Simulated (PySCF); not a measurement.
# C$_{5}$H$_{16}$AlNS (SMILES CC(C)(C)S[CH2][AlH2-][NH3+]): what the fields show

The calculation's input:

```
{"job": {"kind": "nmr", "xc": "PBE0", "basis": "pcSseg-1"}, "charge": 0, "multiplicity": 1}
C     -0.907548    -0.474570    -1.188672
C     -1.522792     0.007586     0.111959
C     -2.319631     1.289727    -0.104791
C     -2.410788    -1.075852     0.717295
S     -0.209231     0.319097     1.377629
C      1.098791     1.251287     0.457981
Al     1.809464    -0.468145    -0.352593
N      3.785333    -0.302626     0.183522
H     -0.274982    -1.350132    -1.010795
H     -0.283832     0.298955    -1.642161
H     -1.689292    -0.746889    -1.897700
H     -3.134121     1.111892    -0.805759
H     -1.685960     2.075564    -0.510618
H     -2.737518     1.636760     0.837393
H     -2.804407    -0.747316     1.676769
H     -1.836165    -1.985455     0.876888
H     -3.244073    -1.297013     0.052214
H      0.606185     2.108628    -0.009351
H      1.687829     1.670189     1.287213
H      1.628207    -1.832690     0.406244
H      2.034721    -0.524933    -1.899870
H      4.204570    -1.152705    -0.181179
H      4.262106     0.494244    -0.230712
H      3.931399    -0.285838     1.190512
```

Command:

```sh
OMP_NUM_THREADS=1 python probes_run.py task.json out
```

Geometry: GFN2-xTB.

Level of theory: PySCF, PBE0/pcSseg-1, SCF density, gas phase, non-relativistic.

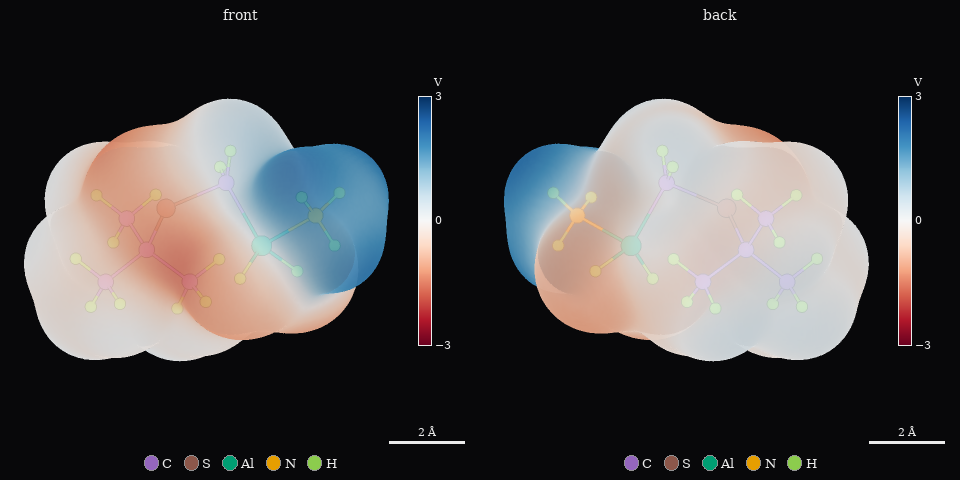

Figure 1. The electrostatic potential painted on the density surface at 0.001 e/bohr³, seen from the front and from behind; the colour scale runs from red (negative) to blue (positive).

**Where is the surface potential most negative and most positive?**

The most negative region (about −1.5 V, or −35 kcal/mol for a unit charge) lies over S5 and H20, the most positive (about +2.1 V, or +48 kcal/mol for a unit charge) over H23 and H24.

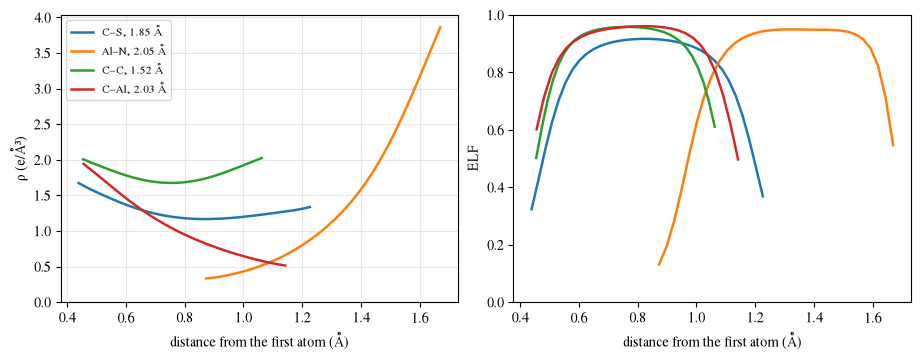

Figure 2. Electron density and electron localisation function along straight lines between neighbouring atoms. The curves leave out the atomic cores.

**Compare the contacts.**

C–S (1.85 Å): ρ is about 1.2 e/Å³ halfway; the ELF peaks at about 0.90 between the atoms; a shared electron pair.
Al–N (2.05 Å): the density is about 0.46 e/Å³ at the midpoint; the ELF peaks at about 0.95 in the valence shell of N, 0.7 Å from its nucleus, and is about 0.70 at the midpoint.
C–C (1.52 Å): the density is about 1.7 e/Å³ at the midpoint; the ELF peaks at about 0.95 between the atoms (a covalent bond).
C–Al (2.03 Å): the density is about 0.63 e/Å³ at the midpoint; the ELF peaks at about 0.95 between the atoms: a shared but strongly polarised pair.

The PBE0/pcSseg-1 NMR shielding run behind this (24 atoms in its input) took 56 s (wall time) on one thread of Arm Neoverse V2, with a peak memory of 1.1 GiB. The host was shared with other jobs, which can slow a run.
